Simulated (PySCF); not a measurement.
# C2H4BP: core binding energies at several levels of theory

How much do the core binding energies of C2H4BP (`C#CBP`) depend on the level of theory, and what does each level cost?

The runs use PySCF 2.14.0, with density-fitted response routines of our own; the level of theory stands in each step. All values are computed, except where a source is named. Atoms are numbered from 0 throughout.

### Step 1. Starting geometry

8 atoms, charge 0, multiplicity 1; geometry from: GFN2-xTB. The atoms were then displaced at random by about 0.01 Å, so the start is not that level's minimum.

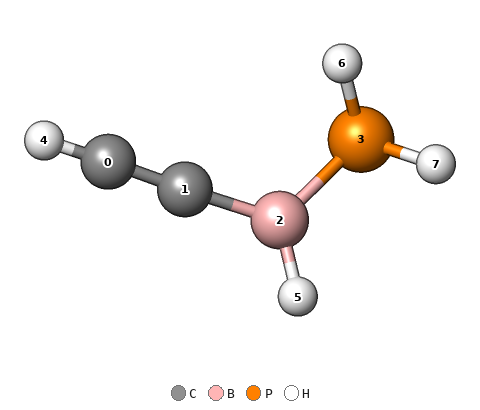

As it starts; carbon grey, boron pink, phosphorus orange, hydrogen white, atoms numbered; sticks join atoms by distance.

### Step 2. Relaxing the molecule at PBE0-D3(BJ)/def2-SVP

Job settings and geometry (Å):

```
{"job": {"xc": "PBE0", "basis": "def2-SVP", "d3": "d3bj", "grid": 1, "shake": 0.01, "kind": "geom"}, "charge": 0, "multiplicity": 1}
C      2.226010    -0.365040    -0.137910
C      1.101660     0.156150    -0.119030
B     -0.289140     0.747200    -0.071870
P     -1.723580    -0.329300    -0.422610
H      3.164490    -0.772000    -0.177460
H     -0.421270     1.907540     0.084180
H     -1.394160    -1.495270     0.241730
H     -2.608880     0.131580     0.550500
```

Run with:

```sh
$ OMP_NUM_THREADS=1 python probes_run.py task.json out
```

The driver reads the jobs from task.json and runs them one after another.

Standard output:

```text
step   0  E = -444.29432884  max force = 0.076051
step   1  E = -444.30000318  max force = 0.007615
step   2  E = -444.30030045  max force = 0.004048
step   3  E = -444.30050379  max force = 0.005697
step   4  E = -444.30057518  max force = 0.001947
step   5  E = -444.30059069  max force = 0.000389
step   6  E = -444.30059229  max force = 0.000159
optimisation converged
```

Wall time 22 s (1 thread of Arm Neoverse N1, shared host); peak memory 0.33 GiB.

Relaxation path:

```tsv
step	energy from step 0 (eV)	largest force component (eV/Å)
0	0.0000	3.9107
1	-0.1544	0.3916
2	-0.1625	0.2082
3	-0.1680	0.2930
4	-0.1700	0.1001
5	-0.1704	0.0200
6	-0.1704	0.0082
```

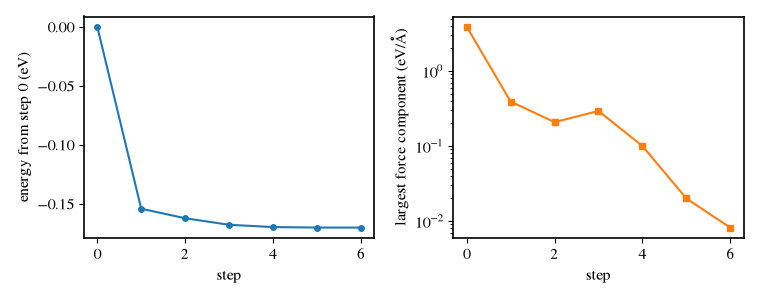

Energy and largest force along the relaxation.

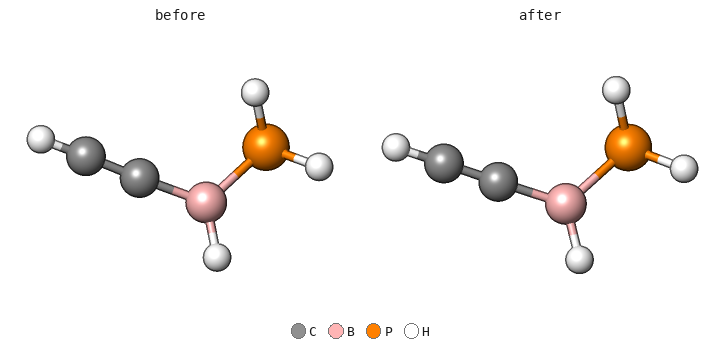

Before and after, at one scale.

Distances of close pairs at the start and the end, largest changes first:

```tsv
bond	before (Å)	after (Å)	change (Å)
C0–H4	1.024	1.076	+0.052
B2–P3	1.827	1.879	+0.052
P3–H6	1.382	1.420	+0.038
B2–H5	1.178	1.208	+0.030
P3–H7	1.394	1.420	+0.026
C0–C1	1.239	1.220	-0.019
C1–B2	1.512	1.510	-0.001
```

The end geometry stands in the next job.

```tsv
at the end point	value
point group (found at 0.08 Å tolerance)	C1
rotational constants (GHz, main isotopes)	26.808, 2.629, 2.426
dipole moment (D)	1.09
```

### Step 3. X-ray photoelectron lines: SCAN, X2C

Job settings and geometry (Å):

```
{"job": {"kind": "xps"}, "charge": 0, "multiplicity": 1}
C      2.269522    -0.275227    -0.182204
C      1.136740     0.175372    -0.126205
B     -0.271102     0.716201    -0.042574
P     -1.759788    -0.380149    -0.377737
H      3.269692    -0.668144    -0.232571
H     -0.464768     1.899919     0.099419
H     -1.416454    -1.603817     0.255091
H     -2.709097     0.115983     0.554036
```

Level: delta-SCF UKS SCAN, pcX-2 on the ionised atom, pcseg-1 elsewhere, spin-free X2C.

Standard output:

```text
ground state, core basis on atom 0 (C), 111 functions
  cycle   1  E = -445.41932427  |g| = 3.83e-01
  cycle   2  E = -445.36944234  |g| = 5.46e-01
  cycle   3  E = -445.44629957  |g| = 2.42e-01
  cycle   4  E = -445.46201108  |g| = 3.75e-02
  cycle   5  E = -445.46238608  |g| = 1.61e-02
  cycle   6  E = -445.46248528  |g| = 3.86e-03
  cycle   7  E = -445.46248980  |g| = 1.97e-03
  cycle   8  E = -445.46249000  |g| = 4.17e-04
  E(ground) = -445.48750091 Eh
hole in C 1s of atom 0
  cycle   1  E = -434.19619324  |g| = 1.50e+00
  cycle   2  E = -431.69799314  |g| = 2.33e+00
  cycle   3  E = -434.47685646  |g| = 6.22e-01
  cycle   4  E = -434.42171299  |g| = 6.26e-01
  cycle   5  E = -434.71888314  |g| = 2.91e-01
  cycle   6  E = -434.78016175  |g| = 9.19e-02
  cycle   7  E = -434.78567691  |g| = 2.57e-02
  cycle   8  E = -434.78615268  |g| = 1.82e-02
  cycle   9  E = -434.78642901  |g| = 8.31e-03
  cycle  10  E = -434.78660453  |g| = 4.63e-03
  cycle  11  E = -434.78667040  |g| = 1.67e-03
  cycle  12  E = -434.78667457  |g| = 7.11e-04
  cycle  13  E = -434.78667660  |g| = 2.54e-04
  E(ion) = -434.81095709 Eh   <S^2> = 0.8697   hole on atom = 1.000   binding energy = 290.524 eV
ground state, core basis on atom 1 (C), 111 functions
  cycle   1  E = -445.46246918  |g| = 6.44e-02
  cycle   2  E = -445.46043831  |g| = 9.23e-02
  cycle   3  E = -445.46200460  |g| = 5.11e-02
  cycle   4  E = -445.46272254  |g| = 8.85e-03
  cycle   5  E = -445.46274890  |g| = 9.64e-04
  cycle   6  E = -445.46275069  |g| = 3.32e-04
  E(ground) = -445.48787721 Eh
hole in C 1s of atom 1
  cycle   1  E = -434.21462736  |g| = 1.50e+00
  cycle   2  E = -432.55268281  |g| = 2.08e+00
  cycle   3  E = -434.56474738  |g| = 5.39e-01
  cycle   4  E = -434.43794132  |g| = 6.15e-01
  cycle   5  E = -434.75907316  |g| = 2.02e-01
  cycle   6  E = -434.77987632  |g| = 1.23e-01
  cycle   7  E = -434.78658436  |g| = 4.40e-02
  cycle   8  E = -434.78839411  |g| = 1.29e-02
  cycle   9  E = -434.78871879  |g| = 8.49e-03
  cycle  10  E = -434.78902822  |g| = 4.53e-03
  cycle  11  E = -434.78909134  |g| = 2.40e-03
  cycle  12  E = -434.78910362  |g| = 1.24e-03
  cycle  13  E = -434.78910749  |g| = 4.81e-04
  E(ion) = -434.81265754 Eh   <S^2> = 0.8747   hole on atom = 1.000   binding energy = 290.488 eV
ground state, core basis on atom 2 (B), 111 functions
  cycle   1  E = -445.45077914  |g| = 5.47e-02
  cycle   2  E = -445.44860882  |g| = 9.09e-02
  cycle   3  E = -445.45073447  |g| = 3.77e-02
  cycle   4  E = -445.45106790  |g| = 1.40e-02
  cycle   5  E = -445.45114149  |g| = 1.37e-03
  cycle   6  E = -445.45114430  |g| = 2.95e-04
  E(ground) = -445.47673494 Eh
hole in B 1s of atom 2
  cycle   1  E = -437.81607251  |g| = 1.17e+00
  cycle   2  E = -436.27909811  |g| = 1.90e+00
  cycle   3  E = -438.00524937  |g| = 6.03e-01
  cycle   4  E = -438.14984067  |g| = 4.07e-01
  cycle   5  E = -438.21358452  |g| = 2.16e-01
  cycle   6  E = -438.23958233  |g| = 1.04e-01
  cycle   7  E = -438.24793435  |g| = 4.29e-02
  cycle   8  E = -438.24974206  |g| = 1.27e-02
  cycle   9  E = -438.24998130  |g| = 7.55e-03
  cycle  10  E = -438.25010740  |g| = 4.54e-03
  cycle  11  E = -438.25017615  |g| = 3.77e-03
  cycle  12  E = -438.25020471  |g| = 1.30e-03
  cycle  13  E = -438.25021134  |g| = 9.27e-04
  cycle  14  E = -438.25021496  |g| = 6.41e-04
  cycle  15  E = -438.25021629  |g| = 3.55e-04
  E(ion) = -438.27741162 Eh   <S^2> = 0.9306   hole on atom = 1.000   binding energy = 195.904 eV
ground state, core basis on atom 3 (P), 122 functions
  cycle   1  E = -445.57203243  |g| = 3.39e-01
  cycle   2  E = -445.57180742  |g| = 3.78e-02
  cycle   3  E = -445.57009355  |g| = 8.33e-02
  cycle   4  E = -445.57219491  |g| = 2.04e-02
  cycle   5  E = -445.57231003  |g| = 4.49e-03
  cycle   6  E = -445.57231508  |g| = 1.30e-03
  cycle   7  E = -445.57231474  |g| = 1.56e-04
  E(ground) = -445.56640710 Eh
hole in P 1s of atom 3
  cycle   1  E = -365.41158681  |g| = 4.72e+00
  cycle   2  E = -363.28034819  |g| = 2.64e+00
  cycle   3  E = -351.00993284  |g| = 3.31e+00
  cycle   4  E = -366.46568020  |g| = 4.16e-01
  cycle   5  E = -366.26397911  |g| = 7.08e-01
  cycle   6  E = -366.54892102  |g| = 1.59e-01
  cycle   7  E = -366.56063557  |g| = 4.93e-02
  cycle   8  E = -366.56193269  |g| = 1.33e-02
  cycle   9  E = -366.56204141  |g| = 4.17e-03
  cycle  10  E = -366.56205144  |g| = 7.70e-04
  cycle  11  E = -366.56205233  |g| = 2.65e-04
  E(ion) = -366.55672651 Eh   <S^2> = 0.7519   hole on atom = 1.000   binding energy = 2149.963 eV
hole in P 2p of atom 3
  cycle   1  E = -440.14698006  |g| = 1.38e+00
  cycle   2  E = -438.84027044  |g| = 1.78e+00
  cycle   3  E = -440.11952635  |g| = 7.65e-01
  cycle   4  E = -440.46383090  |g| = 3.64e-01
  cycle   5  E = -440.45649499  |g| = 3.77e-01
  cycle   6  E = -440.53860161  |g| = 3.48e-02
  cycle   7  E = -440.53927341  |g| = 1.39e-02
  cycle   8  E = -440.53937475  |g| = 4.30e-03
  cycle   9  E = -440.53938514  |g| = 1.60e-03
  cycle  10  E = -440.53938743  |g| = 6.48e-04
  cycle  11  E = -440.53938761  |g| = 2.45e-04
  E(ion) = -440.54410745 Eh   <S^2> = 0.7537   hole on atom = 1.002   binding energy = 136.664 eV
  2p3/2 = 136.426 eV   2p1/2 = 137.317 eV
```

Wall time 28 s (1 thread of Arm Neoverse N1, shared host); peak memory 0.37 GiB.

The holes in one table. −ε is the ground-state orbital energy:

```tsv
hole	stands for	environment	ΔSCF (eV; 2p as the shell's mean)	−ε (eV)	⟨S²⟩
C1s on C0	C0	terminal alkyne carbon	290.52 (doubtful)	274.2	0.870
C1s on C1	C1	alkyne carbon	290.49 (doubtful)	273.7	0.875
B1s on B2	B2	boron bonded to C, P, H	195.90 (doubtful)	180.8	0.931
P1s on P3	P3	phosphorus bonded to B, 2 H	2149.96	2092.8	0.752
P2p on P3	P3	phosphorus bonded to B, 2 H	136.72	125.8	0.754
```

Doubtful: the ion did not converge, its hole moved, or its ⟨S²⟩ is well above 0.75.

With the spin-orbit splitting: P3 2p3/2 136.43, 2p1/2 137.32 eV. The table gives each 2p level as the mean over the whole 2p shell (two parts 2p3/2, one part 2p1/2), which differs a little from the single hole in the log.

### Step 4. Core holes by ΔSCF: B3LYP, X2C

The job, as its differences from that of step 3:

```diff
@@ -1,2 +1,2 @@
-{"job": {"kind": "xps"}, "charge": 0, "multiplicity": 1}
+{"job": {"kind": "xps", "xc": "B3LYP"}, "charge": 0, "multiplicity": 1}
 C      2.269522    -0.275227    -0.182204
```

Method: delta-SCF UKS B3LYP, pcX-2 on the ionised atom, pcseg-1 elsewhere, spin-free X2C.

Standard output:

```text
ground state, core basis on atom 0 (C), 111 functions
  cycle   1  E = -445.51189773  |g| = 3.14e-01
  cycle   2  E = -445.49720972  |g| = 3.82e-01
  cycle   3  E = -445.53589303  |g| = 1.38e-01
  cycle   4  E = -445.54045540  |g| = 3.33e-02
  cycle   5  E = -445.54075198  |g| = 8.96e-03
  cycle   6  E = -445.54078236  |g| = 1.36e-03
  cycle   7  E = -445.54078325  |g| = 4.24e-04
  E(ground) = -445.54074553 Eh
hole in C 1s of atom 0
  cycle   1  E = -434.27771831  |g| = 1.51e+00
  cycle   2  E = -432.26861495  |g| = 2.23e+00
  cycle   3  E = -434.64218792  |g| = 5.19e-01
  cycle   4  E = -434.66334039  |g| = 4.69e-01
  cycle   5  E = -434.82795952  |g| = 2.05e-01
  cycle   6  E = -434.85480223  |g| = 5.04e-02
  cycle   7  E = -434.85620618  |g| = 1.95e-02
  cycle   8  E = -434.85644587  |g| = 6.27e-03
  cycle   9  E = -434.85649293  |g| = 2.61e-03
  cycle  10  E = -434.85652630  |g| = 1.29e-03
  cycle  11  E = -434.85653401  |g| = 5.95e-04
  cycle  12  E = -434.85653439  |g| = 2.68e-04
  E(ion) = -434.85644237 Eh   <S^2> = 0.7941   hole on atom = 1.000   binding energy = 290.735 eV
ground state, core basis on atom 1 (C), 111 functions
  cycle   1  E = -445.54073126  |g| = 4.49e-02
  cycle   2  E = -445.54029845  |g| = 4.53e-02
  cycle   3  E = -445.54051755  |g| = 3.44e-02
  cycle   4  E = -445.54082619  |g| = 4.18e-03
  cycle   5  E = -445.54083193  |g| = 2.10e-04
  E(ground) = -445.54084705 Eh
hole in C 1s of atom 1
  cycle   1  E = -434.29661602  |g| = 1.51e+00
  cycle   2  E = -433.08291462  |g| = 2.01e+00
  cycle   3  E = -434.72241282  |g| = 4.66e-01
  cycle   4  E = -434.80062604  |g| = 2.72e-01
  cycle   5  E = -434.85472203  |g| = 7.45e-02
  cycle   6  E = -434.85894478  |g| = 1.89e-02
  cycle   7  E = -434.85917131  |g| = 1.17e-02
  cycle   8  E = -434.85927357  |g| = 5.04e-03
  cycle   9  E = -434.85932342  |g| = 2.50e-03
  cycle  10  E = -434.85935768  |g| = 1.03e-03
  cycle  11  E = -434.85936140  |g| = 3.77e-04
  E(ion) = -434.85936321 Eh   <S^2> = 0.7872   hole on atom = 1.000   binding energy = 290.658 eV
ground state, core basis on atom 2 (B), 111 functions
  cycle   1  E = -445.53077794  |g| = 3.31e-02
  cycle   2  E = -445.53076037  |g| = 1.44e-02
  cycle   3  E = -445.53077622  |g| = 1.29e-02
  cycle   4  E = -445.53081630  |g| = 4.97e-03
  cycle   5  E = -445.53082334  |g| = 3.83e-04
  E(ground) = -445.53064135 Eh
hole in B 1s of atom 2
  cycle   1  E = -437.88103982  |g| = 1.17e+00
  cycle   2  E = -436.60708057  |g| = 1.80e+00
  cycle   3  E = -438.14797750  |g| = 5.12e-01
  cycle   4  E = -438.26343721  |g| = 3.14e-01
  cycle   5  E = -438.30599599  |g| = 1.40e-01
  cycle   6  E = -438.31698094  |g| = 4.39e-02
  cycle   7  E = -438.31838957  |g| = 1.62e-02
  cycle   8  E = -438.31865388  |g| = 4.65e-03
  cycle   9  E = -438.31872864  |g| = 2.93e-03
  cycle  10  E = -438.31880202  |g| = 1.71e-03
  cycle  11  E = -438.31883225  |g| = 1.31e-03
  cycle  12  E = -438.31883781  |g| = 3.68e-04
  E(ion) = -438.31866236 Eh   <S^2> = 0.8191   hole on atom = 1.000   binding energy = 196.248 eV
ground state, core basis on atom 3 (P), 122 functions
  cycle   1  E = -445.63193636  |g| = 1.92e-01
  cycle   2  E = -445.63204289  |g| = 3.30e-02
  cycle   3  E = -445.63204720  |g| = 2.00e-02
  cycle   4  E = -445.63207213  |g| = 1.33e-02
  cycle   5  E = -445.63212024  |g| = 1.91e-03
  cycle   6  E = -445.63212085  |g| = 2.97e-04
  E(ground) = -445.63190573 Eh
hole in P 1s of atom 3
  cycle   1  E = -365.54289411  |g| = 4.76e+00
  cycle   2  E = -365.81197686  |g| = 2.10e+00
  cycle   3  E = -366.24504065  |g| = 8.72e-01
  cycle   4  E = -366.51333532  |g| = 5.19e-01
  cycle   5  E = -366.64585242  |g| = 2.69e-01
  cycle   6  E = -366.68547164  |g| = 2.92e-02
  cycle   7  E = -366.68591540  |g| = 1.36e-02
  cycle   8  E = -366.68601410  |g| = 3.00e-03
  cycle   9  E = -366.68601954  |g| = 5.22e-04
  cycle  10  E = -366.68601947  |g| = 1.63e-04
  E(ion) = -366.68586334 Eh   <S^2> = 0.7517   hole on atom = 1.000   binding energy = 2148.231 eV
hole in P 2p of atom 3
  cycle   1  E = -440.23309439  |g| = 1.37e+00
  cycle   2  E = -440.16970405  |g| = 1.13e+00
  cycle   3  E = -440.53487000  |g| = 3.65e-01
  cycle   4  E = -440.58402168  |g| = 2.38e-01
  cycle   5  E = -440.61346650  |g| = 6.52e-02
  cycle   6  E = -440.61574249  |g| = 1.34e-02
  cycle   7  E = -440.61584380  |g| = 2.18e-03
  cycle   8  E = -440.61584709  |g| = 7.75e-04
  cycle   9  E = -440.61584689  |g| = 1.63e-04
  E(ion) = -440.61567927 Eh   <S^2> = 0.7524   hole on atom = 1.002   binding energy = 136.498 eV
  2p3/2 = 136.259 eV   2p1/2 = 137.143 eV
```

Run time: 31 s. Hardware: 1 thread of Arm Neoverse N1, shared host; peak memory 0.43 GiB.

The holes in one table. −ε is the ground-state orbital energy:

```tsv
hole	stands for	environment	ΔSCF (eV; 2p as the shell's mean)	−ε (eV)	⟨S²⟩
C1s on C0	C0	terminal alkyne carbon	290.73	277.6	0.794
C1s on C1	C1	alkyne carbon	290.66	277.0	0.787
B1s on B2	B2	boron bonded to C, P, H	196.25	184.4	0.819
P1s on P3	P3	phosphorus bonded to B, 2 H	2148.23	2102.2	0.752
P2p on P3	P3	phosphorus bonded to B, 2 H	136.55	128.0	0.752
```

With the spin-orbit splitting: P3 2p3/2 136.26, 2p1/2 137.14 eV. The table gives each 2p level as the mean over the whole 2p shell (two parts 2p3/2, one part 2p1/2), which differs a little from the single hole in the log.

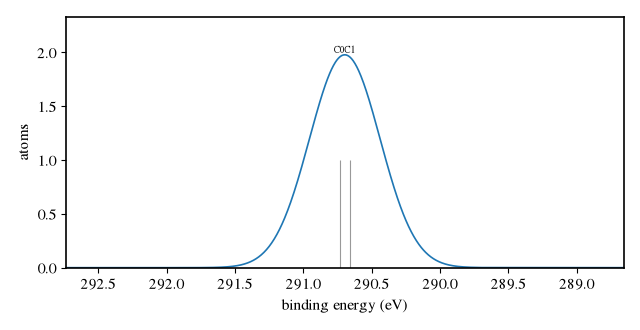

The C1s photoelectron lines, weighted by the number of atoms. Lines are broadened to a width of 0.60 eV (Gaussian).

### Step 5. X-ray photoelectron lines: PBE0, X2C

The job, as its differences from that of step 4:

```diff
@@ -1,2 +1,2 @@
-{"job": {"kind": "xps", "xc": "B3LYP"}, "charge": 0, "multiplicity": 1}
+{"job": {"kind": "xps", "xc": "PBE0"}, "charge": 0, "multiplicity": 1}
 C      2.269522    -0.275227    -0.182204
```

With the program's defaults for keys left out, this is: delta-SCF UKS PBE0, pcX-2 on the ionised atom, pcseg-1 elsewhere, spin-free X2C.

Standard output:

```text
ground state, core basis on atom 0 (C), 111 functions
  cycle   1  E = -445.21568398  |g| = 2.91e-01
  cycle   2  E = -445.20887874  |g| = 3.29e-01
  cycle   3  E = -445.23635357  |g| = 1.26e-01
  cycle   4  E = -445.24017926  |g| = 2.95e-02
  cycle   5  E = -445.24041285  |g| = 6.93e-03
  cycle   6  E = -445.24043042  |g| = 1.10e-03
  cycle   7  E = -445.24043039  |g| = 2.88e-04
  E(ground) = -445.24038373 Eh
hole in C 1s of atom 0
  cycle   1  E = -433.99669352  |g| = 1.51e+00
  cycle   2  E = -432.27562770  |g| = 2.10e+00
  cycle   3  E = -434.37392880  |g| = 5.06e-01
  cycle   4  E = -434.45677184  |g| = 3.65e-01
  cycle   5  E = -434.55259837  |g| = 1.90e-01
  cycle   6  E = -434.57485669  |g| = 3.90e-02
  cycle   7  E = -434.57572177  |g| = 1.83e-02
  cycle   8  E = -434.57596003  |g| = 6.26e-03
  cycle   9  E = -434.57603969  |g| = 3.66e-03
  cycle  10  E = -434.57611985  |g| = 1.62e-03
  cycle  11  E = -434.57613204  |g| = 8.28e-04
  cycle  12  E = -434.57613508  |g| = 4.11e-04
  E(ion) = -434.57604133 Eh   <S^2> = 0.8185   hole on atom = 1.000   binding energy = 290.192 eV
ground state, core basis on atom 1 (C), 111 functions
  cycle   1  E = -445.24076463  |g| = 6.10e-02
  cycle   2  E = -445.24026904  |g| = 4.85e-02
  cycle   3  E = -445.24029546  |g| = 4.72e-02
  cycle   4  E = -445.24088327  |g| = 1.46e-03
  cycle   5  E = -445.24088528  |g| = 9.05e-05
  E(ground) = -445.24087522 Eh
hole in C 1s of atom 1
  cycle   1  E = -434.01499024  |g| = 1.51e+00
  cycle   2  E = -433.08404764  |g| = 1.87e+00
  cycle   3  E = -434.43904524  |g| = 5.05e-01
  cycle   4  E = -434.53724151  |g| = 2.61e-01
  cycle   5  E = -434.57459181  |g| = 6.93e-02
  cycle   6  E = -434.57737445  |g| = 2.85e-02
  cycle   7  E = -434.57800726  |g| = 8.93e-03
  cycle   8  E = -434.57816025  |g| = 5.19e-03
  cycle   9  E = -434.57829381  |g| = 2.79e-03
  cycle  10  E = -434.57834522  |g| = 1.08e-03
  cycle  11  E = -434.57834850  |g| = 4.65e-04
  E(ion) = -434.57832772 Eh   <S^2> = 0.8107   hole on atom = 1.000   binding energy = 290.143 eV
ground state, core basis on atom 2 (B), 111 functions
  cycle   1  E = -445.23059943  |g| = 4.65e-02
  cycle   2  E = -445.23058215  |g| = 1.71e-02
  cycle   3  E = -445.23058245  |g| = 1.76e-02
  cycle   4  E = -445.23065246  |g| = 6.22e-03
  cycle   5  E = -445.23066349  |g| = 2.16e-04
  E(ground) = -445.23045994 Eh
hole in B 1s of atom 2
  cycle   1  E = -437.60357073  |g| = 1.17e+00
  cycle   2  E = -436.51523158  |g| = 1.69e+00
  cycle   3  E = -437.87964368  |g| = 4.96e-01
  cycle   4  E = -437.99821752  |g| = 2.75e-01
  cycle   5  E = -438.03061960  |g| = 1.21e-01
  cycle   6  E = -438.03901882  |g| = 3.48e-02
  cycle   7  E = -438.03995871  |g| = 1.38e-02
  cycle   8  E = -438.04023846  |g| = 6.29e-03
  cycle   9  E = -438.04044416  |g| = 4.66e-03
  cycle  10  E = -438.04067868  |g| = 3.23e-03
  cycle  11  E = -438.04073110  |g| = 2.36e-03
  cycle  12  E = -438.04074703  |g| = 7.74e-04
  cycle  13  E = -438.04075367  |g| = 3.24e-04
  E(ion) = -438.04056680 Eh   <S^2> = 0.8957   hole on atom = 1.000   binding energy = 195.647 eV
ground state, core basis on atom 3 (P), 122 functions
  cycle   1  E = -445.33164493  |g| = 2.41e-01
  cycle   2  E = -445.33171657  |g| = 2.36e-02
  cycle   3  E = -445.33171661  |g| = 1.54e-02
  cycle   4  E = -445.33174489  |g| = 7.20e-03
  cycle   5  E = -445.33175781  |g| = 1.62e-03
  cycle   6  E = -445.33175918  |g| = 1.73e-04
  E(ground) = -445.33155640 Eh
hole in P 1s of atom 3
  cycle   1  E = -365.26927183  |g| = 4.76e+00
  cycle   2  E = -365.70796289  |g| = 1.95e+00
  cycle   3  E = -366.13834184  |g| = 7.03e-01
  cycle   4  E = -366.29070372  |g| = 4.44e-01
  cycle   5  E = -366.39397803  |g| = 1.83e-01
  cycle   6  E = -366.41220190  |g| = 1.83e-02
  cycle   7  E = -366.41237663  |g| = 8.56e-03
  cycle   8  E = -366.41241685  |g| = 1.78e-03
  cycle   9  E = -366.41241892  |g| = 2.96e-04
  E(ion) = -366.41226714 Eh   <S^2> = 0.7518   hole on atom = 1.000   binding energy = 2147.503 eV
hole in P 2p of atom 3
  cycle   1  E = -439.94215326  |g| = 1.36e+00
  cycle   2  E = -439.96893779  |g| = 1.02e+00
  cycle   3  E = -440.26946870  |g| = 3.03e-01
  cycle   4  E = -440.30168230  |g| = 2.02e-01
  cycle   5  E = -440.32312526  |g| = 4.96e-02
  cycle   6  E = -440.32445232  |g| = 9.78e-03
  cycle   7  E = -440.32450736  |g| = 1.66e-03
  cycle   8  E = -440.32450893  |g| = 6.42e-04
  cycle   9  E = -440.32450912  |g| = 1.57e-04
  E(ion) = -440.32434278 Eh   <S^2> = 0.7528   hole on atom = 1.002   binding energy = 136.253 eV
  2p3/2 = 136.011 eV   2p1/2 = 136.892 eV
```

It took 30 s on 1 thread of Arm Neoverse N1, shared host; peak memory 0.43 GiB.

Binding energies by hole, beside the orbital energy of the ground state; the difference holds orbital relaxation and, for a density functional, its self-interaction error:

```tsv
hole	stands for	environment	ΔSCF (eV; 2p as the shell's mean)	−ε (eV)	⟨S²⟩
C1s on C0	C0	terminal alkyne carbon	290.19	279.0	0.819
C1s on C1	C1	alkyne carbon	290.14	278.5	0.811
B1s on B2	B2	boron bonded to C, P, H	195.65 (doubtful)	185.4	0.896
P1s on P3	P3	phosphorus bonded to B, 2 H	2147.50	2106.4	0.752
P2p on P3	P3	phosphorus bonded to B, 2 H	136.30	129.0	0.753
```

Doubtful: the ion did not converge, its hole moved, or its ⟨S²⟩ is well above 0.75.

With the spin-orbit splitting: P3 2p3/2 136.01, 2p1/2 136.89 eV. The table gives each 2p level as the mean over the whole 2p shell (two parts 2p3/2, one part 2p1/2), which differs a little from the single hole in the log.

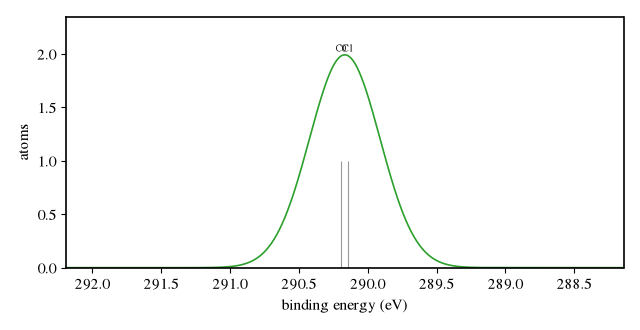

The C1s photoelectron lines, weighted by the number of atoms. Lines are broadened to a width of 0.60 eV (Gaussian).

(Continued in part 2 of 3.)
